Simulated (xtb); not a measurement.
**Single-point calculation of C2H8AsGe (charge −1)**

- system: C2H8AsGe, charge −1
- method: GFN2-xTB (xtb 6.7.1 later snapshot)

The geometry comes from this level: GFN2-xTB.

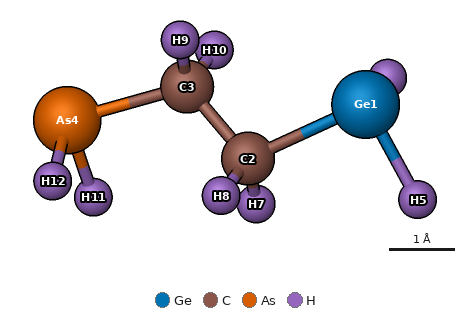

**Figure 1.** The input geometry (ball-and-stick view, seen at a tilt; atoms are numbered from 1 in the order of the input). Sticks mark near contacts. Bond lengths as drawn: As–C 1.99 Å, As–H 1.51 Å, C–C 1.50 Å, C–Ge 2.07 Å, C–H 1.09 to 1.10 Å and Ge–H 1.69 Å.

### Input (mol.xyz)
```
12
C2H8AsGe
Ge    -1.03578000     1.91576000     0.99221000
C     -0.38465000     0.39208000    -0.25391000
C      0.83098000    -0.24376000     0.35992000
As     1.71014000    -1.69839000    -0.67051000
H     -2.57007000     1.89226000     0.29097000
H     -1.58171000     0.78345000     2.12548000
H     -1.16617000    -0.35539000    -0.41288000
H     -0.13453000     0.81352000    -1.23904000
H      1.61069000     0.51089000     0.54452000
H      0.57582000    -0.66156000     1.34194000
H      0.43519000    -2.38456000    -1.08653000
H      1.71008000    -0.96430000    -1.99217000
```

### File detailed.inp
```
$scc
   guess=goedecker
$end
```

Run as:
```bash
xtb mol.xyz -I detailed.inp --sp -c -1 --gfn 2 | tee run.log
```

### Log
```
* xtb version 6.7.1
   ID    Z sym.   atoms
    1   32 Ge     1
    2    6 C      2, 3
    3   33 As     4
    4    1 H      5-12

           -------------------------------------------------
          |                Calculation Setup                |
           -------------------------------------------------

          program call               : xtb mol.xyz -I detailed.inp --sp -c -1 --gfn 2
          coordinate file            : mol.xyz
          omp threads                :                     1

           -------------------------------------------------
          |                 G F N 2 - x T B                 |
           -------------------------------------------------

      * Hamiltonian:
        H0-scaling (s, p, d)           1.850000    2.230000    2.230000
        zeta-weighting                 0.500000
      * Dispersion:
        s8                             2.700000
        a1                             0.520000
        a2                             5.000000
        s9                             5.000000
      * Repulsion:
        kExp                           1.500000    1.000000
        rExp                           1.000000
      * Coulomb:
        alpha                          2.000000
        third order                    shell-resolved
        anisotropic                    true
        a3                             3.000000
        a5                             4.000000
        cn-shift                       1.200000
        cn-exp                         4.000000
        max-rad                        5.000000

          ...................................................
          :                      SETUP                      :
          :.................................................:
          :  # basis functions                  36          :
          :  # atomic orbitals                  34          :
          :  # shells                           18          :
          :  # electrons                        26          :
          :  max. iterations                   250          :
          :  Hamiltonian                  GFN2-xTB          :
          :  restarted?                      false          :
          :  GBSA solvation                  false          :
          :  PC potential                    false          :
          :  electronic temp.          300.0000000     K    :
          :  accuracy                    1.0000000          :
          :  -> integral cutoff          0.2500000E+02      :
          :  -> integral neglect         0.1000000E-07      :
          :  -> SCF convergence          0.1000000E-05 Eh   :
          :  -> wf. convergence          0.1000000E-03 e    :
          :  Broyden damping             0.4000000          :
          :  net charge                         -1          :
          :  unpaired electrons                  0          :
          ...................................................

 iter      E             dE          RMSdq      gap      omega  full diag
   1    -12.7945574 -0.127946E+02  0.670E+00    4.20       0.0  T
   2    -12.8770452 -0.824878E-01  0.783E+00    3.53       1.0  T
   3    -12.9140365 -0.369913E-01  0.535E+00    3.48       1.0  T
   4    -12.9166037 -0.256721E-02  0.231E+00    2.62       1.0  T
   5    -12.9210579 -0.445421E-02  0.707E-01    2.89       1.0  T
   6    -12.9215641 -0.506164E-03  0.386E-01    2.84       1.0  T
   7    -12.9216660 -0.101936E-03  0.842E-02    2.84       1.0  T
   8    -12.9216777 -0.116559E-04  0.492E-02    2.85       1.0  T
   9    -12.9216792 -0.150932E-05  0.156E-02    2.85       1.9  T
  10    -12.9216795 -0.314494E-06  0.376E-03    2.85       7.7  T
  11    -12.9216795 -0.827488E-08  0.194E-03    2.85      14.9  T
  12    -12.9216795 -0.791352E-08  0.325E-04    2.85      88.9  T
  13    -12.9216795 -0.243750E-09  0.535E-05    2.85     539.2  T

   *** convergence criteria satisfied after 13 iterations ***

         #    Occupation            Energy/Eh            Energy/eV
      -------------------------------------------------------------
         1        2.0000           -0.4564636             -12.4210
       ...           ...                  ...                  ...
         7        2.0000           -0.2984281              -8.1206
         8        2.0000           -0.2813839              -7.6568
         9        2.0000           -0.2661010              -7.2410
        10        2.0000           -0.2645069              -7.1976
        11        2.0000           -0.1874143              -5.0998
        12        2.0000           -0.1789330              -4.8690
        13        2.0000           -0.1406397              -3.8270 (HOMO)
        14                         -0.0359278              -0.9776 (LUMO)
        15                         -0.0200517              -0.5456
        16                          0.0638919               1.7386
        17                          0.0691192               1.8808
        18                          0.1195174               3.2522
       ...                                ...                  ...
        34                          1.0146094              27.6089
      -------------------------------------------------------------
                  HL-Gap            0.1047119 Eh            2.8494 eV
             Fermi-level           -0.0882838 Eh           -2.4023 eV

 SCC (total)                   0 d,  0 h,  0 min,  0.005 sec
 SCC setup                      ...        0 min,  0.000 sec (  1.372%)
 Dispersion                     ...        0 min,  0.000 sec (  0.756%)
 classical contributions        ...        0 min,  0.000 sec (  0.132%)
 integral evaluation            ...        0 min,  0.001 sec ( 12.687%)
 iterations                     ...        0 min,  0.003 sec ( 59.936%)
 molecular gradient             ...        0 min,  0.001 sec ( 23.969%)
 printout                       ...        0 min,  0.000 sec (  0.957%)

         :::::::::::::::::::::::::::::::::::::::::::::::::::::
         ::                     SUMMARY                     ::
         :::::::::::::::::::::::::::::::::::::::::::::::::::::
         :: total energy             -12.821494063608 Eh    ::
         :: gradient norm              0.000554524109 Eh/a0 ::
         :: HOMO-LUMO gap              2.849356046237 eV    ::
         ::.................................................::
         :: SCC energy               -12.921675268193 Eh    ::
         :: -> isotropic ES            0.112524719582 Eh    ::
         :: -> anisotropic ES          0.001746239772 Eh    ::
         :: -> anisotropic XC          0.004365127115 Eh    ::
         :: -> dispersion             -0.011319289706 Eh    ::
         :: repulsion energy           0.100181204585 Eh    ::
         :: add. restraining           0.000000000000 Eh    ::
         :: total charge              -1.000000000000 e     ::
         :::::::::::::::::::::::::::::::::::::::::::::::::::::

           -------------------------------------------------
          |                Property Printout                |
           -------------------------------------------------

    * Orbital Energies and Occupations

         #    Occupation            Energy/Eh            Energy/eV
      -------------------------------------------------------------
         1        2.0000           -0.4564636             -12.4210
         2        2.0000           -0.4297180             -11.6932
         3        2.0000           -0.3851474             -10.4804
         4        2.0000           -0.3442516              -9.3676
         5        2.0000           -0.3410185              -9.2796
         6        2.0000           -0.3019002              -8.2151
         7        2.0000           -0.2984281              -8.1206
         8        2.0000           -0.2813839              -7.6568
         9        2.0000           -0.2661010              -7.2410
        10        2.0000           -0.2645069              -7.1976
        11        2.0000           -0.1874143              -5.0998
        12        2.0000           -0.1789330              -4.8690
        13        2.0000           -0.1406397              -3.8270 (HOMO)
        14                         -0.0359278              -0.9776 (LUMO)
        15                         -0.0200517              -0.5456
        16                          0.0638919               1.7386
        17                          0.0691192               1.8808
        18                          0.1195174               3.2522
        19                          0.1712225               4.6592
        20                          0.1900797               5.1723
        21                          0.2324104               6.3242
        22                          0.2580064               7.0207
        23                          0.2647402               7.2039
        24                          0.2838583               7.7242
       ...                                ...                  ...
        34                          1.0146094              27.6089
      -------------------------------------------------------------
                  HL-Gap            0.1047119 Eh            2.8494 eV
             Fermi-level           -0.0882838 Eh           -2.4023 eV

     #   Z          covCN         q      C6AA      α(0)
     1  32          2.514     0.052   223.921    29.393
     2   6          3.709    -0.111    22.777     6.821
     3   6          3.759    -0.047    21.457     6.604
     4  33          2.887    -0.003   214.350    26.832
     5   1          0.821    -0.316    25.842     7.977
     6   1          0.815    -0.323    27.309     8.203
     7   1          0.924    -0.035     3.734     3.022
     8   1          0.923    -0.061     4.375     3.271
     9   1          0.924    -0.015     3.327     2.852
    10   1          0.925     0.002     3.031     2.723
    11   1          0.971    -0.069     4.566     3.339
    12   1          0.970    -0.075     4.750     3.406

 Mol. C6AA /au·bohr⁶  :       3705.761789
 Mol. C8AA /au·bohr⁸  :     158195.765048
 Mol. α(0) /au        :        104.442892

Wiberg/Mayer (AO) data.
largest (>0.10) Wiberg bond orders for each atom

 ---------------------------------------------------------------------------
     #   Z sym  total        # sym  WBO       # sym  WBO       # sym  WBO
 ---------------------------------------------------------------------------
     1  32      2.559 --     5      0.885     6      0.882     2      0.795
     2   6      3.875 --     3      1.041     7      0.978     8      0.974
                             1      0.795
     3   6      3.978 --     2      1.041     4      1.037    10      0.956
                             9      0.956
     4  33      3.216 --     3      1.037    11      0.982    12      0.981
     5   1      0.897 --     1      0.885
     6   1      0.896 --     1      0.882
     7   1      0.999 --     2      0.978
     8   1      0.996 --     2      0.974
     9   1      1.000 --     3      0.956
    10   1      1.000 --     3      0.956
    11   1      0.995 --     4      0.982
    12   1      0.994 --     4      0.981
 ---------------------------------------------------------------------------

Topologies differ in total number of bonds
Writing topology from bond orders to xtbtopo.mol

molecular dipole:
                 x           y           z       tot (Debye)
 q only:        2.143      -1.111      -0.764
   full:        1.886      -1.570      -1.198       6.942
molecular quadrupole (traceless):
                xx          xy          yy          xz          yz          zz
 q only:       -5.040      10.940       3.197       8.012      -4.670       1.844
  q+dip:       -3.640      18.873      -2.731      10.887     -10.306       6.372
   full:       -4.115      17.592      -2.679       9.868      -9.643       6.795

           -------------------------------------------------
          | TOTAL ENERGY              -12.821494063608 Eh   |
          | GRADIENT NORM               0.000554524109 Eh/α |
          | HOMO-LUMO GAP               2.849356046237 eV   |
           -------------------------------------------------

------------------------------------------------------------------------
------------------------------------------------------------------------
 total:
 *  cpu-time:     0 d,  0 h,  0 min,  0.011 sec
 * ratio c/w:     0.999 speedup
 SCF:
 *  cpu-time:     0 d,  0 h,  0 min,  0.005 sec
 * ratio c/w:     0.998 speedup
```

### Standard error
```
normal termination of xtb
```

### Summary

```tsv
quantity	value
outcome	converged
electrons treated	26
total energy	−12.821494 hartree
dispersion energy	−0.011319 hartree
basis functions	36
HOMO	−3.83 eV
LUMO	−0.98 eV
hardware	1 thread of Arm Neoverse V2, 24 GiB of memory available, shared host
peak memory	0.075 GiB
```
